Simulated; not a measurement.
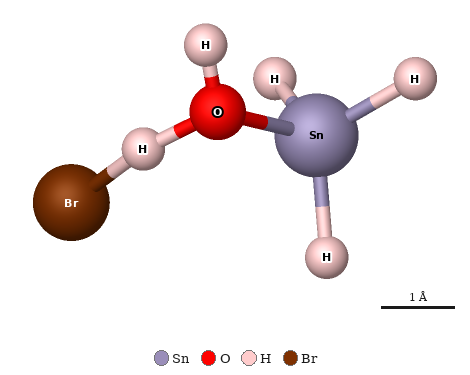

Figure 1. The structure as given in the input (ball-and-stick view, seen at a tilt). Sticks mark near contacts. Bond lengths as drawn: Br–H 1.64 Å, H–O 0.97 to 1.27 Å, H–Sn 1.69 to 1.71 Å and O–Sn 2.08 Å.

# SnH5BrO: molecular dynamics (part 1 of 4)

SnH5BrO, computed with RKS PBE0/def2-SVP.

It belongs to a series of runs on one base structure; here: dynamics from the highest image of the converged band.

**The input**
```yaml
crystal:
  periodic: [false, false, false]
  atoms:
    - { symbol: Sn, position_ang: [-0.05535, 0.050694, -0.123796] }
    - { symbol: O, position_ang: [0.127522, -0.136393, 1.938474] }
    - { symbol: H, position_ang: [-0.699024, -0.204748, 2.43593] }
    - { symbol: H, position_ang: [1.543635, 0.287229, -0.625974] }
    - { symbol: H, position_ang: [-1.009084, 1.47273, -0.19688] }
    - { symbol: H, position_ang: [-0.891803, -1.3123, -0.696888] }
    - { symbol: Br, position_ang: [1.543484, -2.602408, 1.54871] }
    - { symbol: H, position_ang: [0.766122, -1.227405, 1.992025] }
basis:
  gaussian: { orbitals: def2-SVP }
hamiltonian:
  xc: pbe0
md:
  timestep: 0.5
  n_steps: 200
  ensemble: nve
  temperature: 300.0
  initial_velocities: maxwell_boltzmann
  seed: 7347
```

Launch command:
```bash
dft run input.yaml --threads 2 --pin off --max-ram 3072MiB --backend cpu --events-out ev --progress --plain --runs-dir out
```

**The program's output**
```
Engine: dft, aarch64-unknown-linux-gnu
Functional definition: PBE0
  parameter a = 0.25
  parameter kappa = 0.804
  parameter beta = 0.06672455060314922
  exchange = (1 - a)*pbe_x(kappa = kappa, mu = beta*pi^2/3) + a*exact_x
  correlation = pbe_c(beta = beta)
1112 factors; integrals over basis functions are off by at most 3.6e-4 eV
mean field evaluation 1: about -77982.3802 eV, gradient 4.2e1 eV
mean field evaluation 2: about -77975.7569 eV, gradient 7.2e1 eV
mean field evaluation 4: about -77985.5684 eV, gradient 2.7e0 eV
mean field evaluation 8: about -77985.5973 eV, gradient 3.7e-2 eV
mean field -77985.59728441 eV, -2865.9178396658 hartree, gradient 7.2e-5 eV, S^2 0.000000; 0 other end points of the search recorded, 0 dependent functions left out
the calculation of the forces begins
reference -77985.59731444 eV, -2865.9178407691 hartree; 35, 35 occupied and 62, 62 virtual orbitals, 1112 factors
md step     0: t =     0.00 fs  T =   300.0 K  F+E_penalty+E_count = -77985.59728441 eV  E_kin = 0.232668 eV  conserved = -77985.36461642 eV  (24 SCF iters)
these checks for a lower state are left out or cut short: starts, cluster_reference, orbital_swaps, neighbouring_geometries, increment
1112 factors; integrals over basis functions are off by at most 3.6e-4 eV
mean field evaluation 16: about -77985.5764 eV, gradient 1.1e0 eV
mean field -77985.59478460 eV, -2865.9177477994 hartree, gradient 2.0e-5 eV, S^2 0.000000; 0 other end points of the search recorded, 0 dependent functions left out
the calculation of the forces begins
reference -77985.59481462 eV, -2865.9177489027 hartree; 35, 35 occupied and 62, 62 virtual orbitals, 1112 factors
md step     1: t =     0.50 fs  T =   296.8 K  F+E_penalty+E_count = -77985.59478460 eV  E_kin = 0.230187 eV  conserved = -77985.36459758 eV  (28 SCF iters)
[... from here on the SCF iterations and repeated set-up lines of each step are left out, up to the last step ...]
md step     2: t =     1.00 fs  T =   287.8 K  F+E_penalty+E_count = -77985.58772836 eV  E_kin = 0.223216 eV  conserved = -77985.36451247 eV  (28 SCF iters)
md step     3: t =     1.50 fs  T =   274.8 K  F+E_penalty+E_count = -77985.57751575 eV  E_kin = 0.213123 eV  conserved = -77985.36439242 eV  (28 SCF iters)
md step     4: t =     2.00 fs  T =   260.2 K  F+E_penalty+E_count = -77985.56608373 eV  E_kin = 0.201808 eV  conserved = -77985.36427583 eV  (28 SCF iters)
md step     5: t =     2.50 fs  T =   246.4 K  F+E_penalty+E_count = -77985.55529922 eV  E_kin = 0.191104 eV  conserved = -77985.36419506 eV  (28 SCF iters)
md step     6: t =     3.00 fs  T =   235.0 K  F+E_penalty+E_count = -77985.54644805 eV  E_kin = 0.182281 eV  conserved = -77985.36416689 eV  (28 SCF iters)
md step     7: t =     3.50 fs  T =   226.6 K  F+E_penalty+E_count = -77985.53996655 eV  E_kin = 0.175777 eV  conserved = -77985.36418972 eV  (28 SCF iters)
md step     8: t =     4.00 fs  T =   220.8 K  F+E_penalty+E_count = -77985.53547957 eV  E_kin = 0.171237 eV  conserved = -77985.36424266 eV  (28 SCF iters)
md step     9: t =     4.50 fs  T =   216.4 K  F+E_penalty+E_count = -77985.53213601 eV  E_kin = 0.167843 eV  conserved = -77985.36429304 eV  (28 SCF iters)
md step    10: t =     5.00 fs  T =   212.5 K  F+E_penalty+E_count = -77985.52911990 eV  E_kin = 0.164808 eV  conserved = -77985.36431240 eV  (28 SCF iters)
md step    11: t =     5.50 fs  T =   208.6 K  F+E_penalty+E_count = -77985.52609596 eV  E_kin = 0.161804 eV  conserved = -77985.36429239 eV  (28 SCF iters)
md step    12: t =     6.00 fs  T =   205.1 K  F+E_penalty+E_count = -77985.52332456 eV  E_kin = 0.159069 eV  conserved = -77985.36425552 eV  (28 SCF iters)
md step    13: t =     6.50 fs  T =   202.5 K  F+E_penalty+E_count = -77985.52131537 eV  E_kin = 0.157073 eV  conserved = -77985.36424260 eV  (28 SCF iters)
md step    14: t =     7.00 fs  T =   201.1 K  F+E_penalty+E_count = -77985.52021485 eV  E_kin = 0.155932 eV  conserved = -77985.36428251 eV  (28 SCF iters)
md step    15: t =     7.50 fs  T =   199.9 K  F+E_penalty+E_count = -77985.51937929 eV  E_kin = 0.155012 eV  conserved = -77985.36436683 eV  (28 SCF iters)
md step    16: t =     8.00 fs  T =   197.3 K  F+E_penalty+E_count = -77985.51750644 eV  E_kin = 0.153054 eV  conserved = -77985.36445253 eV  (28 SCF iters)
md step    17: t =     8.50 fs  T =   191.9 K  F+E_penalty+E_count = -77985.51328453 eV  E_kin = 0.148794 eV  conserved = -77985.36449076 eV  (25 SCF iters)
md step    18: t =     9.00 fs  T =   182.7 K  F+E_penalty+E_count = -77985.50613253 eV  E_kin = 0.141675 eV  conserved = -77985.36445754 eV  (28 SCF iters)
md step    19: t =     9.50 fs  T =   170.5 K  F+E_penalty+E_count = -77985.49657475 eV  E_kin = 0.132211 eV  conserved = -77985.36436373 eV  (28 SCF iters)
md step    20: t =    10.00 fs  T =   157.1 K  F+E_penalty+E_count = -77985.48608345 eV  E_kin = 0.121839 eV  conserved = -77985.36424433 eV  (28 SCF iters)
md step    21: t =    10.50 fs  T =   144.9 K  F+E_penalty+E_count = -77985.47653764 eV  E_kin = 0.112397 eV  conserved = -77985.36414055 eV  (29 SCF iters)
md step    22: t =    11.00 fs  T =   136.0 K  F+E_penalty+E_count = -77985.46957978 eV  E_kin = 0.105497 eV  conserved = -77985.36408288 eV  (29 SCF iters)
md step    23: t =    11.50 fs  T =   131.6 K  F+E_penalty+E_count = -77985.46612546 eV  E_kin = 0.102042 eV  conserved = -77985.36408318 eV  (29 SCF iters)
md step    24: t =    12.00 fs  T =   131.6 K  F+E_penalty+E_count = -77985.46616986 eV  E_kin = 0.102037 eV  conserved = -77985.36413238 eV  (29 SCF iters)
md step    25: t =    12.50 fs  T =   135.0 K  F+E_penalty+E_count = -77985.46893238 eV  E_kin = 0.104729 eV  conserved = -77985.36420332 eV  (29 SCF iters)
md step    26: t =    13.00 fs  T =   140.6 K  F+E_penalty+E_count = -77985.47328436 eV  E_kin = 0.109023 eV  conserved = -77985.36426108 eV  (29 SCF iters)
md step    27: t =    13.50 fs  T =   147.0 K  F+E_penalty+E_count = -77985.47829696 eV  E_kin = 0.114019 eV  conserved = -77985.36427835 eV  (29 SCF iters)
md step    28: t =    14.00 fs  T =   154.0 K  F+E_penalty+E_count = -77985.48365786 eV  E_kin = 0.119405 eV  conserved = -77985.36425295 eV  (29 SCF iters)
md step    29: t =    14.50 fs  T =   161.8 K  F+E_penalty+E_count = -77985.48969732 eV  E_kin = 0.125483 eV  conserved = -77985.36421475 eV  (29 SCF iters)
md step    30: t =    15.00 fs  T =   171.1 K  F+E_penalty+E_count = -77985.49693803 eV  E_kin = 0.132729 eV  conserved = -77985.36420945 eV  (29 SCF iters)
md step    31: t =    15.50 fs  T =   182.0 K  F+E_penalty+E_count = -77985.50541151 eV  E_kin = 0.141144 eV  conserved = -77985.36426739 eV  (28 SCF iters)
md step    32: t =    16.00 fs  T =   193.2 K  F+E_penalty+E_count = -77985.51421621 eV  E_kin = 0.149838 eV  conserved = -77985.36437792 eV  (28 SCF iters)
md step    33: t =    16.50 fs  T =   202.7 K  F+E_penalty+E_count = -77985.52168519 eV  E_kin = 0.157192 eV  conserved = -77985.36449328 eV  (28 SCF iters)
md step    34: t =    17.00 fs  T =   208.3 K  F+E_penalty+E_count = -77985.52609981 eV  E_kin = 0.161540 eV  conserved = -77985.36455989 eV  (28 SCF iters)
md step    35: t =    17.50 fs  T =   208.8 K  F+E_penalty+E_count = -77985.52649980 eV  E_kin = 0.161951 eV  conserved = -77985.36454876 eV  (25 SCF iters)
md step    36: t =    18.00 fs  T =   204.6 K  F+E_penalty+E_count = -77985.52312729 eV  E_kin = 0.158661 eV  conserved = -77985.36446648 eV  (28 SCF iters)
md step    37: t =    18.50 fs  T =   197.3 K  F+E_penalty+E_count = -77985.51732753 eV  E_kin = 0.152982 eV  conserved = -77985.36434598 eV  (28 SCF iters)
md step    38: t =    19.00 fs  T =   189.3 K  F+E_penalty+E_count = -77985.51103633 eV  E_kin = 0.146808 eV  conserved = -77985.36422879 eV  (28 SCF iters)
md step    39: t =    19.50 fs  T =   183.1 K  F+E_penalty+E_count = -77985.50612253 eV  E_kin = 0.141972 eV  conserved = -77985.36415032 eV  (28 SCF iters)
md step    40: t =    20.00 fs  T =   180.1 K  F+E_penalty+E_count = -77985.50382879 eV  E_kin = 0.139699 eV  conserved = -77985.36412952 eV  (28 SCF iters)
md step    41: t =    20.50 fs  T =   180.9 K  F+E_penalty+E_count = -77985.50447201 eV  E_kin = 0.140307 eV  conserved = -77985.36416476 eV  (28 SCF iters)
md step    42: t =    21.00 fs  T =   184.7 K  F+E_penalty+E_count = -77985.50747458 eV  E_kin = 0.143240 eV  conserved = -77985.36423504 eV  (28 SCF iters)
md step    43: t =    21.50 fs  T =   190.1 K  F+E_penalty+E_count = -77985.51170858 eV  E_kin = 0.147402 eV  conserved = -77985.36430634 eV  (28 SCF iters)
md step    44: t =    22.00 fs  T =   195.6 K  F+E_penalty+E_count = -77985.51603323 eV  E_kin = 0.151687 eV  conserved = -77985.36434652 eV  (28 SCF iters)
md step    45: t =    22.50 fs  T =   200.4 K  F+E_penalty+E_count = -77985.51979073 eV  E_kin = 0.155447 eV  conserved = -77985.36434342 eV  (28 SCF iters)
md step    46: t =    23.00 fs  T =   204.6 K  F+E_penalty+E_count = -77985.52298600 eV  E_kin = 0.158671 eV  conserved = -77985.36431533 eV  (28 SCF iters)
md step    47: t =    23.50 fs  T =   208.5 K  F+E_penalty+E_count = -77985.52600384 eV  E_kin = 0.161703 eV  conserved = -77985.36430127 eV  (28 SCF iters)
md step    48: t =    24.00 fs  T =   212.3 K  F+E_penalty+E_count = -77985.52901737 eV  E_kin = 0.164683 eV  conserved = -77985.36433396 eV  (28 SCF iters)
md step    49: t =    24.50 fs  T =   215.5 K  F+E_penalty+E_count = -77985.53150695 eV  E_kin = 0.167096 eV  conserved = -77985.36441143 eV  (28 SCF iters)
md step    50: t =    25.00 fs  T =   216.3 K  F+E_penalty+E_count = -77985.53228788 eV  E_kin = 0.167792 eV  conserved = -77985.36449627 eV  (28 SCF iters)
md step    51: t =    25.50 fs  T =   213.4 K  F+E_penalty+E_count = -77985.53006863 eV  E_kin = 0.165528 eV  conserved = -77985.36454101 eV  (29 SCF iters)
md step    52: t =    26.00 fs  T =   205.9 K  F+E_penalty+E_count = -77985.52417161 eV  E_kin = 0.159654 eV  conserved = -77985.36451756 eV  (29 SCF iters)
md step    53: t =    26.50 fs  T =   194.1 K  F+E_penalty+E_count = -77985.51496952 eV  E_kin = 0.150539 eV  conserved = -77985.36443035 eV  (26 SCF iters)
md step    54: t =    27.00 fs  T =   179.9 K  F+E_penalty+E_count = -77985.50382747 eV  E_kin = 0.139518 eV  conserved = -77985.36430949 eV  (29 SCF iters)
md step    55: t =    27.50 fs  T =   165.6 K  F+E_penalty+E_count = -77985.49264443 eV  E_kin = 0.128450 eV  conserved = -77985.36419401 eV  (29 SCF iters)
md step    56: t =    28.00 fs  T =   153.6 K  F+E_penalty+E_count = -77985.48324387 eV  E_kin = 0.119128 eV  conserved = -77985.36411633 eV  (29 SCF iters)
md step    57: t =    28.50 fs  T =   145.4 K  F+E_penalty+E_count = -77985.47685690 eV  E_kin = 0.112763 eV  conserved = -77985.36409362 eV  (24 SCF iters)
md step    58: t =    29.00 fs  T =   141.5 K  F+E_penalty+E_count = -77985.47385056 eV  E_kin = 0.109727 eV  conserved = -77985.36412355 eV  (23 SCF iters)
md step    59: t =    29.50 fs  T =   141.3 K  F+E_penalty+E_count = -77985.47376680 eV  E_kin = 0.109581 eV  conserved = -77985.36418566 eV  (23 SCF iters)
md step    60: t =    30.00 fs  T =   143.6 K  F+E_penalty+E_count = -77985.47564893 eV  E_kin = 0.111401 eV  conserved = -77985.36424825 eV  (24 SCF iters)
md step    61: t =    30.50 fs  T =   147.3 K  F+E_penalty+E_count = -77985.47853928 eV  E_kin = 0.114258 eV  conserved = -77985.36428175 eV  (29 SCF iters)
md step    62: t =    31.00 fs  T =   151.7 K  F+E_penalty+E_count = -77985.48193217 eV  E_kin = 0.117657 eV  conserved = -77985.36427530 eV  (29 SCF iters)
md step    63: t =    31.50 fs  T =   156.9 K  F+E_penalty+E_count = -77985.48592555 eV  E_kin = 0.121678 eV  conserved = -77985.36424784 eV  (29 SCF iters)
md step    64: t =    32.00 fs  T =   163.3 K  F+E_penalty+E_count = -77985.49092199 eV  E_kin = 0.126682 eV  conserved = -77985.36423982 eV  (29 SCF iters)
md step    65: t =    32.50 fs  T =   171.1 K  F+E_penalty+E_count = -77985.49701473 eV  E_kin = 0.132729 eV  conserved = -77985.36428578 eV  (29 SCF iters)
md step    66: t =    33.00 fs  T =   179.3 K  F+E_penalty+E_count = -77985.50347408 eV  E_kin = 0.139088 eV  conserved = -77985.36438589 eV  (29 SCF iters)
md step    67: t =    33.50 fs  T =   186.0 K  F+E_penalty+E_count = -77985.50875407 eV  E_kin = 0.144253 eV  conserved = -77985.36450106 eV  (29 SCF iters)
md step    68: t =    34.00 fs  T =   188.9 K  F+E_penalty+E_count = -77985.51108736 eV  E_kin = 0.146510 eV  conserved = -77985.36457692 eV  (29 SCF iters)
md step    69: t =    34.50 fs  T =   186.6 K  F+E_penalty+E_count = -77985.50931353 eV  E_kin = 0.144737 eV  conserved = -77985.36457657 eV  (29 SCF iters)
md step    70: t =    35.00 fs  T =   179.2 K  F+E_penalty+E_count = -77985.50345136 eV  E_kin = 0.138953 eV  conserved = -77985.36449799 eV  (29 SCF iters)
md step    71: t =    35.50 fs  T =   168.1 K  F+E_penalty+E_count = -77985.49474226 eV  E_kin = 0.130373 eV  conserved = -77985.36436918 eV  (29 SCF iters)
md step    72: t =    36.00 fs  T =   156.0 K  F+E_penalty+E_count = -77985.48521708 eV  E_kin = 0.120984 eV  conserved = -77985.36423314 eV  (26 SCF iters)
md step    73: t =    36.50 fs  T =   145.6 K  F+E_penalty+E_count = -77985.47702554 eV  E_kin = 0.112896 eV  conserved = -77985.36412982 eV  (29 SCF iters)
md step    74: t =    37.00 fs  T =   138.9 K  F+E_penalty+E_count = -77985.47179835 eV  E_kin = 0.107713 eV  conserved = -77985.36408554 eV  (23 SCF iters)
md step    75: t =    37.50 fs  T =   136.8 K  F+E_penalty+E_count = -77985.47023077 eV  E_kin = 0.106125 eV  conserved = -77985.36410607 eV  (23 SCF iters)
md step    76: t =    38.00 fs  T =   139.0 K  F+E_penalty+E_count = -77985.47199499 eV  E_kin = 0.107819 eV  conserved = -77985.36417550 eV  (23 SCF iters)
md step    77: t =    38.50 fs  T =   144.1 K  F+E_penalty+E_count = -77985.47599747 eV  E_kin = 0.111736 eV  conserved = -77985.36426111 eV  (29 SCF iters)
md step    78: t =    39.00 fs  T =   150.3 K  F+E_penalty+E_count = -77985.48089524 eV  E_kin = 0.116569 eV  conserved = -77985.36432617 eV  (29 SCF iters)
md step    79: t =    39.50 fs  T =   156.4 K  F+E_penalty+E_count = -77985.48566372 eV  E_kin = 0.121315 eV  conserved = -77985.36434838 eV  (28 SCF iters)
md step    80: t =    40.00 fs  T =   161.9 K  F+E_penalty+E_count = -77985.48993056 eV  E_kin = 0.125596 eV  conserved = -77985.36433484 eV  (28 SCF iters)
md step    81: t =    40.50 fs  T =   167.0 K  F+E_penalty+E_count = -77985.49385860 eV  E_kin = 0.129538 eV  conserved = -77985.36432031 eV  (29 SCF iters)
md step    82: t =    41.00 fs  T =   171.9 K  F+E_penalty+E_count = -77985.49762470 eV  E_kin = 0.133283 eV  conserved = -77985.36434131 eV  (29 SCF iters)
md step    83: t =    41.50 fs  T =   176.0 K  F+E_penalty+E_count = -77985.50087241 eV  E_kin = 0.136466 eV  conserved = -77985.36440657 eV  (29 SCF iters)
md step    84: t =    42.00 fs  T =   178.1 K  F+E_penalty+E_count = -77985.50258965 eV  E_kin = 0.138104 eV  conserved = -77985.36448568 eV  (29 SCF iters)
md step    85: t =    42.50 fs  T =   176.7 K  F+E_penalty+E_count = -77985.50156643 eV  E_kin = 0.137037 eV  conserved = -77985.36452962 eV  (29 SCF iters)
md step    86: t =    43.00 fs  T =   171.0 K  F+E_penalty+E_count = -77985.49713251 eV  E_kin = 0.132628 eV  conserved = -77985.36450451 eV  (30 SCF iters)
md step    87: t =    43.50 fs  T =   161.5 K  F+E_penalty+E_count = -77985.48967892 eV  E_kin = 0.125268 eV  conserved = -77985.36441079 eV  (30 SCF iters)
md step    88: t =    44.00 fs  T =   150.1 K  F+E_penalty+E_count = -77985.48066011 eV  E_kin = 0.116380 eV  conserved = -77985.36428010 eV  (30 SCF iters)
md step    89: t =    44.50 fs  T =   139.2 K  F+E_penalty+E_count = -77985.47211450 eV  E_kin = 0.107957 eV  conserved = -77985.36415706 eV  (30 SCF iters)
md step    90: t =    45.00 fs  T =   131.4 K  F+E_penalty+E_count = -77985.46597065 eV  E_kin = 0.101890 eV  conserved = -77985.36408045 eV  (23 SCF iters)
md step    91: t =    45.50 fs  T =   128.1 K  F+E_penalty+E_count = -77985.46343520 eV  E_kin = 0.099365 eV  conserved = -77985.36407068 eV  (26 SCF iters)
md step    92: t =    46.00 fs  T =   129.6 K  F+E_penalty+E_count = -77985.46466825 eV  E_kin = 0.100544 eV  conserved = -77985.36412455 eV  (24 SCF iters)
md step    93: t =    46.50 fs  T =   134.9 K  F+E_penalty+E_count = -77985.46883466 eV  E_kin = 0.104618 eV  conserved = -77985.36421663 eV  (24 SCF iters)
md step    94: t =    47.00 fs  T =   142.1 K  F+E_penalty+E_count = -77985.47450766 eV  E_kin = 0.110200 eV  conserved = -77985.36430760 eV  (30 SCF iters)
md step    95: t =    47.50 fs  T =   149.5 K  F+E_penalty+E_count = -77985.48028678 eV  E_kin = 0.115927 eV  conserved = -77985.36435966 eV  (30 SCF iters)
md step    96: t =    48.00 fs  T =   156.0 K  F+E_penalty+E_count = -77985.48537906 eV  E_kin = 0.121023 eV  conserved = -77985.36435616 eV  (30 SCF iters)
md step    97: t =    48.50 fs  T =   161.8 K  F+E_penalty+E_count = -77985.48984007 eV  E_kin = 0.125524 eV  conserved = -77985.36431577 eV  (29 SCF iters)
md step    98: t =    49.00 fs  T =   167.6 K  F+E_penalty+E_count = -77985.49427927 eV  E_kin = 0.129994 eV  conserved = -77985.36428483 eV  (29 SCF iters)
md step    99: t =    49.50 fs  T =   173.9 K  F+E_penalty+E_count = -77985.49915298 eV  E_kin = 0.134845 eV  conserved = -77985.36430752 eV  (29 SCF iters)
md step   100: t =    50.00 fs  T =   180.1 K  F+E_penalty+E_count = -77985.50410302 eV  E_kin = 0.139711 eV  conserved = -77985.36439160 eV  (29 SCF iters)
md step   101: t =    50.50 fs  T =   184.8 K  F+E_penalty+E_count = -77985.50784412 eV  E_kin = 0.143344 eV  conserved = -77985.36449989 eV  (29 SCF iters)
md step   102: t =    51.00 fs  T =   185.9 K  F+E_penalty+E_count = -77985.50872669 eV  E_kin = 0.144152 eV  conserved = -77985.36457491 eV  (29 SCF iters)
md step   103: t =    51.50 fs  T =   181.8 K  F+E_penalty+E_count = -77985.50560937 eV  E_kin = 0.141034 eV  conserved = -77985.36457554 eV  (29 SCF iters)
md step   104: t =    52.00 fs  T =   172.8 K  F+E_penalty+E_count = -77985.49849493 eV  E_kin = 0.133997 eV  conserved = -77985.36449797 eV  (28 SCF iters)
md step   105: t =    52.50 fs  T =   160.2 K  F+E_penalty+E_count = -77985.48860708 eV  E_kin = 0.124236 eV  conserved = -77985.36437086 eV  (28 SCF iters)
md step   106: t =    53.00 fs  T =   146.6 K  F+E_penalty+E_count = -77985.47795228 eV  E_kin = 0.113714 eV  conserved = -77985.36423802 eV  (28 SCF iters)
md step   107: t =    53.50 fs  T =   134.7 K  F+E_penalty+E_count = -77985.46863076 eV  E_kin = 0.104490 eV  conserved = -77985.36414075 eV  (28 SCF iters)
md step   108: t =    54.00 fs  T =   126.5 K  F+E_penalty+E_count = -77985.46218536 eV  E_kin = 0.098081 eV  conserved = -77985.36410431 eV  (23 SCF iters)
```

The PBE0/def2-SVP dynamics run behind this (8 atoms in its input) took 10 min of wall time on 2 threads of Arm Neoverse V1, with a peak memory of 0.22 GiB. The host was shared, and the program was a development build.
